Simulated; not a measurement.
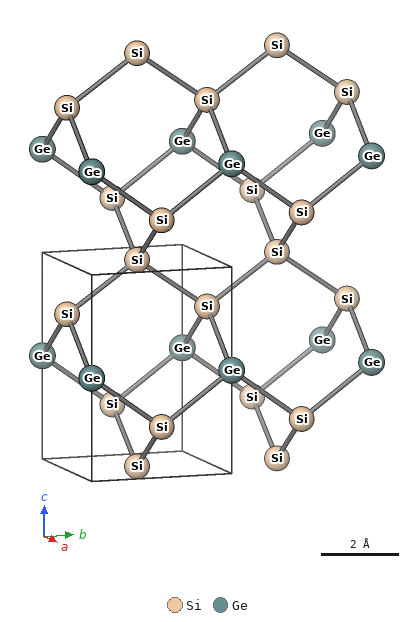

**Figure 1.** The structure as given in the input (ball-and-stick view of the cell of the calculation, repeated 1 × 2 × 2, seen slightly off an axis). Near neighbours in the crystal (not all of them lie inside the picture): Si has 2 Ge at 2.39 Å and 2 Si at 2.36 Å; Si has 4 Si at 2.36 Å; Ge has 4 Si at 2.39 Å.

Single-point calculation, with input and output: GeSi3

The run: single-point calculation of GeSi3 (P-4m2, 4 atoms in the cell). Method and program: DFT, PBEsol, plane waves, PAW, no spin polarisation.

The structure was built on a prototype by a generator. The run did not end well. The geometry comes from this level: r2SCAN.

Input
```yaml
crystal:
  lattice:
    - [3.8880966177, 0.0, 0.0]
    - [0.0, 3.8880966177, 0.0]
    - [0.0, 0.0, 5.4836775972]
  atoms:
    - { symbol: Si, position: [0.5, 0.0, 0.754877492] }
    - { symbol: Si, position: [0.5, 0.5, 0.0] }
    - { symbol: Si, position: [0.0, 0.5, 0.245122508] }
    - { symbol: Ge, position: [0.0, 0.0, 0.5] }
kpoints:
  mp_grid: { grid: [4, 4, 4] }
hamiltonian:
  xc: pbesol
scf:
  occupations: { method: fixed }
  n_extra_bands: 5
  max_iter: 3
output:
  forces: true
  stress: true
  eigenvalues: true
```

Launch command:
```bash
dft run input.yaml --threads 4 --pin off --max-ram 3686MiB --backend cpu --events-out ev --progress --plain --runs-dir out
```

Output
```
scf.n_extra_bands = 5 over 13 filled bands (N_el = 26.0): the run solves 18 bands
Engine: dft, aarch64-unknown-linux-gnu
Pseudopotentials: kind: paw
Pseudopotential: Si, paw, valence charge 4, recommended cutoff 420 eV (normal), Si.paw
Pseudopotential: Ge, paw, valence charge 14, recommended cutoff 420 eV (normal), Ge.paw
Functional definition: PBEsol
  exchange = pbesol_x
  correlation = pbesol_c
Crystal: 4 atoms, lattice volume = 82.898 Å³
Basis set: ecut = 420 eV, 1659 PW (Γ), exchange–correlation on 54×54×80 points (8 copies of the dense FFT grid, shifted against one another)
Bands: 18, of which v1, the nominal top of the filled ones, is band 13 counted from 1 (12 counted from 0)
Symmetry: 8 space group operations
Space group: P-4m2 (ITA 115), of the structure as read, at distance tolerance 4.4e-5 Å
k-points: 18 of 64 (time reversal used)
Non-local potential: Si, projectors of the file, l = 0: 2, l = 1: 2, l = 2: 2
Non-local potential: Ge, projectors of the file, l = 0: 2, l = 1: 2, l = 2: 3, l = 3: 1
PAW form: soft (Blöchl's): semilocal exchange-correlation on the pseudo side does not see the compensation charge
PAW frozen core: Si, regenerated for the run's functional, and the local potential with it (the file was generated under x = pbe(κ = 0.804, μ = 0.2195149727645171), c = pbe(β = 0.06672455060314922))
PAW frozen core: Ge, regenerated for the run's functional, and the local potential with it (the file was generated under x = pbe(κ = 0.804, μ = 0.2195149727645171), c = pbe(β = 0.06672455060314922))
PAW one-centre angular grid: Si, 110 points (default); XC on 64 Gauss nodes
PAW one-centre angular grid: Ge, 590 points (default); XC on 64 Gauss nodes
Initial density: superposition of atomic densities (neutral atoms: chi_scale 0, normalization atom), corrected by the library's trained network
Initial wavefunctions: pseudopotential atomic-orbital guess
Functional: x = pbesol(κ = 0.804, μ = 0.12345679012345678), c = pbesol(β = 0.046)
SCF iter   1: F=—  HF=-6117.792940 eV  |F-HF|=—  |Δ(HF+E_count)|=         —  Δρ=2.48e-3  dr2=5.66e-3  ethr=1.77e-3  ⟨swp⟩=7.6  Hψ=3711  notcnv=0
preconditioner: auto → none  [insulator: Δε(μ)=0.256 eV  Ē_g=8.370 eV  n_scr=14 (ndim 8)  ℏωp=16.3 eV  f_vac=0.000  ε∞_Penn≈4.8]
SCF iter   2: F=—  HF=-6117.791707 eV  |F-HF|=—  |Δ(HF+E_count)|=   1.23e-3  Δρ=9.93e-4  dr2=8.66e-4  ethr=2.18e-5  ⟨swp⟩=4.7  Hψ=1773  notcnv=0
SCF iter   3: F=—  HF=-6117.791690 eV  |F-HF|=—  |Δ(HF+E_count)|=   1.70e-5  Δρ=4.09e-4  dr2=3.04e-4  ethr=3.33e-6  ⟨swp⟩=4.1  Hψ=1723  notcnv=0
Error: did not converge after 3 iterations: dr2 = 3.04e-4 (threshold 1.00e-7), under the density mixer `msr1`, which `scf.mixing.algorithm: auto` chose by the deck's other keys (type `scf.mixing.algorithm: msr1` to keep it); at k-index 0, counted from 0 in this SCF's own list of k-points, the highest band that the last eigensolve's fill by count filled, 6.790135 eV, and the lowest that it left empty, 7.305763 eV, lay 5.156e-1 eV apart, the closest at any k-point: where those lie closer than the levels still move from one iteration to the next, and no symmetry of the run holds them equal, such a fill need not settle, and opposed starting moments at zero total moment, or else a narrow smearing, may settle it (`scf.occupations.method`, Limitations, in the input reference); raise `scf.max_iter`, which need not help a stalled SCF, or adjust the mixing (`scf.mixing`) or, under a smearing, its width (`scf.occupations.width`, in either direction: another width is another result); this SCF holds its density and magnetisation to the symmetry operations that it keeps, and cannot end on a state that breaks one of them: if the state sought breaks one, re-run with `crystal.symmetry.detect: false`, without `crystal.symmetry.time_reversal: true`, on a non-collinear deck whose state breaks time reversal, with `crystal.symmetry.time_reversal: false` beside it (there exact exchange or a DFT+U term alone can polarise the run; a magnetic state wants starting moments), where the deck allows it (that run may end on another state, and need not converge either); this run sums exchange and correlation on more points than the dense box has (`basis.xc_grid`), where a deck that converges on the dense box may not converge: try another level (where the key is left out runs that use forces, runs that use the stress, dielectric runs by a finite field, finite-displacement phonons, runs of phonons.displacement_patterns under a GGA or a meta-GGA, phonons by method: dfpt, dielectric runs by the response, runs on support functions, runs on PAW files under a meta-GGA or a hybrid on one, runs at kind: all_electron or under a hybrid on a GGA, runs under a text's formulas of a gradient, and runs on PAW files that evaluate rPW86 or Becke's exchange or LYP's correlation can take a finer level, which can go by the root key accuracy; a number is taken as typed), or, where it is served, `1`, the dense box, on which forces and the stress change with where the atoms sit on the grid; a lower level also moves a field's Born charges, by the response (dielectric, § Limitations, in the input reference) or by a finite field; under a meta-GGA, try another mixer (`scf.mixing.algorithm: anderson` or `broyden`); mind that the stability of the state on which such a run converges can go unchecked at the default of `scf.lower_state_search`; see `basis.xc_grid`, Limitations — the other mixer that `auto` picks from is left to try (`scf.mixing.algorithm: broyden`); it can need more iterations, either can converge an SCF that the other leaves open, and the two can end on different states; the input reference at `scf.mixing.algorithm` says more, and from which start to try it
```

What the run reported

```tsv
quantity	value
outcome	not converged
space group (tolerance 0.01 Å)	P-4m2 (115)
hardware	4 threads of an Arm (aarch64) CPU, shared host
wall time	0.94 s (CPU time 3.2 s)
peak memory	0.29 GiB
```

Diagnosis

Some settings of this run were drawn to be unusual or wrong. The run did not converge: “did not converge after 3 iterations: dr2 = 3.04e-4 (threshold 1.00e-7), under the density mixer `msr1`, which `scf.mixing.algorithm: auto` chose by the deck's other keys (type `scf.mixing.algorithm: msr1` to keep it) …” Its last values are not results.
